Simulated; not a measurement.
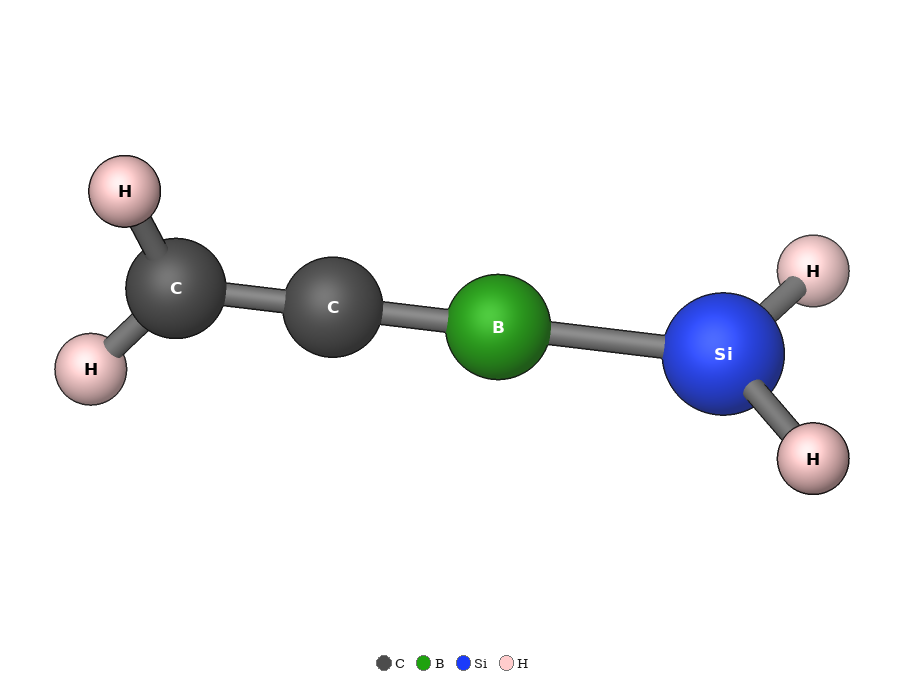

The species has charge +1 and is a spin singlet. The computed structure is the end point of a PBE0-D4/def2-TZVP optimisation. No frequency run is at hand to confirm it as a minimum. Method: RKS PBE-D4/def2-TZVPP.

What does the calculation give?

The species is C2H4BSi(+).
- dispersion correction: −12.7 kJ/mol

The PBE-D4/def2-TZVPP run behind this (8 atoms in its input) needed 1.3 s (wall time) on 2 threads of Intel Xeon Platinum 8488C. The host was shared, so the time is rough. The program was a development build.
